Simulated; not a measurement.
COS: geometry relaxation

The run: geometry relaxation of COS. Method and program: MP2/3-21G, RHF.

The geometry comes from this level: PBE0-D4/def2-TZVP. Figures and captions count atoms from 1; the log counts them from 0 in places.

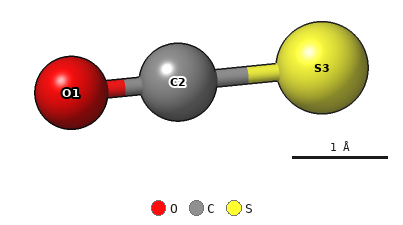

Figure 1. The input geometry (ball-and-stick view, seen at a tilt; atoms are numbered from 1 in the order of the input).

**Input**
```yaml
crystal:
  periodic: [false, false, false]
  atoms:
    - symbol: O
      position_ang: [0.921990, 0.684410, 0.582150]
    - symbol: C
      position_ang: [0.096740, 0.071800, 0.061080]
    - symbol: S
      position_ang: [-1.018720, -0.756210, -0.643230]
basis:
  gaussian:
    orbitals: 3-21G.json
magnetization:
  spin_polarized: false
correlation:
  method: mp2
  frozen_orbitals: {C: 1, O: 1, S: 5}
relax:
  f_tol: 0.002
```

Launch command:
```bash
dft run job.yaml --threads 1 --pin off --max-ram 3480MiB --events-out events.jsonl --progress --plain --runs-dir runs
```

**The program's output**
```
The last accepted step is kept in runs//last_step.txt (removed where the run ends without a failure and the disk answers)
Functional definition: HF
  name "HF"
  exchange = exact_x
  correlation = 0
these checks for a lower state are left out or cut short: cluster_reference
386 factors; integrals over basis functions are off by at most 9.7e-5 eV
mean field evaluation 1: about -13812.1810 eV, gradient 3.0e1 eV
mean field evaluation 2: about -13812.1880 eV, gradient 3.0e1 eV
mean field evaluation 4: about -13814.2086 eV, gradient 2.5e0 eV
mean field evaluation 8: about -13814.2317 eV, gradient 3.7e-5 eV
mean field -13814.23167550 eV, -507.6636504521 hartree, gradient 1.4e-6 eV, S^2 0.000000; 0 other end points of the search recorded, 0 dependent functions left out
7 core orbitals not correlated: weight in the atoms' cores, before any rotation towards them, 1.000 or more for the frozen orbitals, at most 0.000 for the correlated occupied ones
reference -13814.23167550 eV, -507.6636504521 hartree; 8, 8 occupied and 16, 16 virtual orbitals, 386 factors
second order -7.71088318 eV of doubles, -0.00000000 eV of singles
the calculation of the forces begins
mean field evaluation 16: about -13814.2317 eV, gradient 1.4e-6 eV
relax step   1: F+E_penalty+E_count = -13821.94255868 eV  Δ(F+E_penalty+E_count) = +0.000e0 eV  max|allowed force component| = 3.104e0 eV/Å  Δτ_max = 0.0000 Å  (50 SCF iters, accepted)
these checks for a lower state are left out or cut short: starts, cluster_reference, orbital_swaps, neighbouring_geometries, increment
386 factors; integrals over basis functions are off by at most 1.0e-4 eV
mean field -13814.18303771 eV, -507.6618630462 hartree, gradient 1.2e-6 eV, S^2 0.000000; 0 other end points of the search recorded, 0 dependent functions left out
7 core orbitals not correlated: weight in the atoms' cores, before any rotation towards them, 1.000 or more for the frozen orbitals, at most 0.000 for the correlated occupied ones
reference -13814.18303771 eV, -507.6618630462 hartree; 8, 8 occupied and 16, 16 virtual orbitals, 386 factors
second order -7.92425444 eV of doubles, -0.00000000 eV of singles
the calculation of the forces begins
relax step   2: F+E_penalty+E_count = -13822.10729215 eV  Δ(F+E_penalty+E_count) = -1.647e-1 eV  max|allowed force component| = 1.055e0 eV/Å  Δτ_max = 0.0358 Å  (41 SCF iters, accepted)
these checks for a lower state are left out or cut short: starts, cluster_reference, orbital_swaps, neighbouring_geometries, increment
386 factors; integrals over basis functions are off by at most 1.0e-4 eV
mean field evaluation 32: about -13814.1722 eV, gradient 1.7e-6 eV
mean field -13814.17220917 eV, -507.6614651048 hartree, gradient 1.8e-6 eV, S^2 0.000000; 0 other end points of the search recorded, 0 dependent functions left out
7 core orbitals not correlated: weight in the atoms' cores, before any rotation towards them, 1.000 or more for the frozen orbitals, at most 0.000 for the correlated occupied ones
reference -13814.17220917 eV, -507.6614651048 hartree; 8, 8 occupied and 16, 16 virtual orbitals, 386 factors
second order -7.95891532 eV of doubles, -0.00000000 eV of singles
the calculation of the forces begins
relax step   3: F+E_penalty+E_count = -13822.13112449 eV  Δ(F+E_penalty+E_count) = -2.383e-2 eV  max|allowed force component| = 2.031e-1 eV/Å  Δτ_max = 0.0198 Å  (41 SCF iters, accepted)
these checks for a lower state are left out or cut short: starts, cluster_reference, orbital_swaps, neighbouring_geometries, increment
386 factors; integrals over basis functions are off by at most 1.0e-4 eV
mean field -13814.17512522 eV, -507.6615722678 hartree, gradient 1.4e-6 eV, S^2 0.000000; 0 other end points of the search recorded, 0 dependent functions left out
7 core orbitals not correlated: weight in the atoms' cores, before any rotation towards them, 1.000 or more for the frozen orbitals, at most 0.000 for the correlated occupied ones
reference -13814.17512522 eV, -507.6615722678 hartree; 8, 8 occupied and 16, 16 virtual orbitals, 386 factors
second order -7.95667986 eV of doubles, -0.00000000 eV of singles
the calculation of the forces begins
relax step   4: F+E_penalty+E_count = -13822.13180509 eV  Δ(F+E_penalty+E_count) = -6.806e-4 eV  max|allowed force component| = 4.592e-3 eV/Å  Δτ_max = 0.0035 Å  (41 SCF iters, accepted)
these checks for a lower state are left out or cut short: starts, cluster_reference, orbital_swaps, neighbouring_geometries, increment
386 factors; integrals over basis functions are off by at most 1.0e-4 eV
mean field -13814.17554420 eV, -507.6615876650 hartree, gradient 7.6e-6 eV, S^2 0.000000; 0 other end points of the search recorded, 0 dependent functions left out
7 core orbitals not correlated: weight in the atoms' cores, before any rotation towards them, 1.000 or more for the frozen orbitals, at most 0.000 for the correlated occupied ones
reference -13814.17554420 eV, -507.6615876650 hartree; 8, 8 occupied and 16, 16 virtual orbitals, 386 factors
second order -7.95626100 eV of doubles, -0.00000000 eV of singles
the calculation of the forces begins
relax step   5: F+E_penalty+E_count = -13822.13180520 eV  Δ(F+E_penalty+E_count) = -1.163e-7 eV  max|allowed force component| = 4.675e-3 eV/Å  Δτ_max = 0.0001 Å  (26 SCF iters, accepted)
these checks for a lower state are left out or cut short: starts, cluster_reference, orbital_swaps, neighbouring_geometries, increment
386 factors; integrals over basis functions are off by at most 1.0e-4 eV
mean field -13814.17524737 eV, -507.6615767567 hartree, gradient 3.5e-6 eV, S^2 0.000000; 0 other end points of the search recorded, 0 dependent functions left out
7 core orbitals not correlated: weight in the atoms' cores, before any rotation towards them, 1.000 or more for the frozen orbitals, at most 0.000 for the correlated occupied ones
reference -13814.17524737 eV, -507.6615767567 hartree; 8, 8 occupied and 16, 16 virtual orbitals, 386 factors
second order -7.95655795 eV of doubles, -0.00000000 eV of singles
the calculation of the forces begins
relax step   6: F+E_penalty+E_count = -13822.13180533 eV  Δ(F+E_penalty+E_count) = -1.267e-7 eV  max|allowed force component| = 8.010e-5 eV/Å  Δτ_max = 0.0000 Å  (26 SCF iters, accepted)
these checks for a lower state are left out or cut short: cluster_reference
386 factors; integrals over basis functions are off by at most 1.0e-4 eV
mean field evaluation 64: about -13811.8303 eV, gradient 3.1e1 eV
```

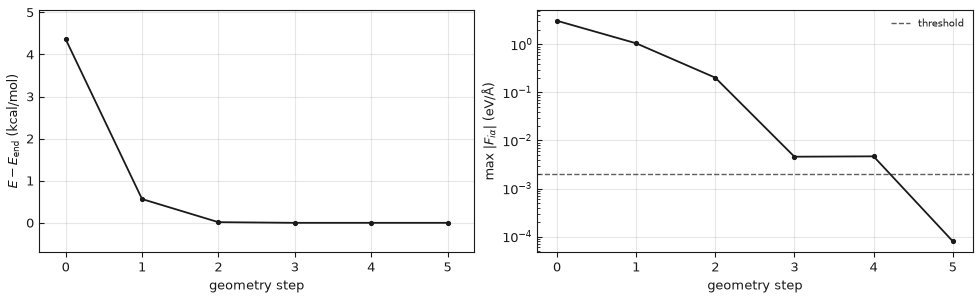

Figure 2. Progress of the relaxation, step by step (the first geometry is step 0 here and step 1 in the log).

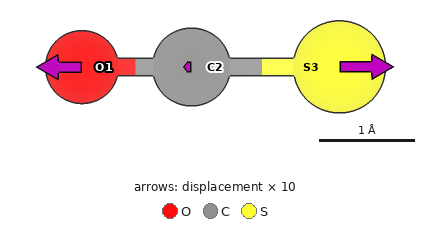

Figure 3. The starting structure with the displacements as pink arrows, magnified 10 times (ball-and-stick view, seen on its broad side). The two geometries are laid on each other by the best rigid fit. The atom that moves furthest after the best rigid fit is S3 (0.058 Å). Largest moves by element: S 0.058 Å, O 0.049 Å, C 0.009 Å. Among the contacts that change: C2–S3 1.558 → 1.625 Å, O1–C2 1.152 → 1.192 Å. The energy falls by 4.36 kcal/mol in 5 geometry steps. Largest force component: 3.1 eV/Å at the start, under 0.0001 eV/Å at the end. (Atoms are counted from 1 in the order of the input.)

```
mean field -13814.17524737 eV, -507.6615767567 hartree, gradient 3.5e-6 eV, S^2 0.000000; 1 other end points of the search recorded, 0 dependent functions left out
7 core orbitals not correlated: weight in the atoms' cores, before any rotation towards them, 1.000 or more for the frozen orbitals, at most 0.000 for the correlated occupied ones
reference -13814.17524737 eV, -507.6615767567 hartree; 8, 8 occupied and 16, 16 virtual orbitals, 386 factors
second order -7.95655795 eV of doubles, -0.00000000 eV of singles
the calculation of the forces begins
Total energy: -13822.13180533 eV, -507.9539748684 hartree
Atom 0 at     0.957104     0.710471     0.604321 Å, force     0.000080     0.000053     0.000050 eV/Å
Atom 1 at     0.103193     0.076599     0.065155 Å, force    -0.000037    -0.000016    -0.000023 eV/Å
Atom 2 at    -1.060288    -0.787070    -0.669476 Å, force    -0.000043    -0.000037    -0.000027 eV/Å
Dipole moment:     0.044585     0.033096     0.028151 e Å
Checks for a lower state left out: cluster_reference
```

**Trajectory as extended XYZ (Å, eV, eV/Å), 6 frames, from step=1 to step=6**
```
3
Properties=species:S:1:pos:R:3:forces:R:3 step=1 energy=-13821.94256
O     0.9220    0.6844    0.5821    3.1040   2.3041   1.9599
C     0.0967    0.0718    0.0611   -0.6924  -0.5139  -0.4372
S    -1.0187   -0.7562   -0.6432   -2.4116  -1.7902  -1.5227
3
Properties=species:S:1:pos:R:3:forces:R:3 step=2 energy=-13822.10729
O     0.9476    0.7034    0.5983    0.2886   0.2142   0.1823
C     0.0960    0.0712    0.0606    0.7663   0.5689   0.4838
S    -1.0436   -0.7747   -0.6589   -1.0549  -0.7831  -0.6661
3
Properties=species:S:1:pos:R:3:forces:R:3 step=3 energy=-13822.13112
O     0.9561    0.7097    0.6037   -0.0379  -0.0282  -0.0240
C     0.1016    0.0754    0.0642    0.2031   0.1508   0.1282
S    -1.0577   -0.7852   -0.6679   -0.1651  -0.1226  -0.1043
3
Properties=species:S:1:pos:R:3:forces:R:3 step=4 energy=-13822.13181
O     0.9571    0.7105    0.6043   -0.0015  -0.0011  -0.0009
C     0.1032    0.0766    0.0651    0.0046   0.0034   0.0029
S    -1.0602   -0.7870   -0.6694   -0.0031  -0.0023  -0.0020
3
Properties=species:S:1:pos:R:3:forces:R:3 step=5 energy=-13822.13181
O     0.9571    0.7105    0.6043    0.0036   0.0027   0.0023
C     0.1032    0.0766    0.0652   -0.0047  -0.0035  -0.0030
S    -1.0603   -0.7871   -0.6695    0.0011   0.0008   0.0007
3
Properties=species:S:1:pos:R:3:forces:R:3 step=6 energy=-13822.13181
O     0.9571    0.7105    0.6043    0.0001   0.0001   0.0001
C     0.1032    0.0766    0.0652    0.0000   0.0000   0.0000
S    -1.0603   -0.7871   -0.6695    0.0000   0.0000   0.0000
```

**Results in brief**

```tsv
quantity	value
outcome	converged
total energy	−507.953975 hartree
SCF energy	−507.661577 hartree
MP2 energy	−507.953975 hartree
correlation energy	−0.292398 hartree
basis functions	31
largest force	0.000 eV/Å
SCF solution under orbital rotations	stable
hardware	1 thread of Arm Neoverse V1, 24 GiB of memory available, shared host
wall time	2.2 s
peak memory	0.091 GiB
```
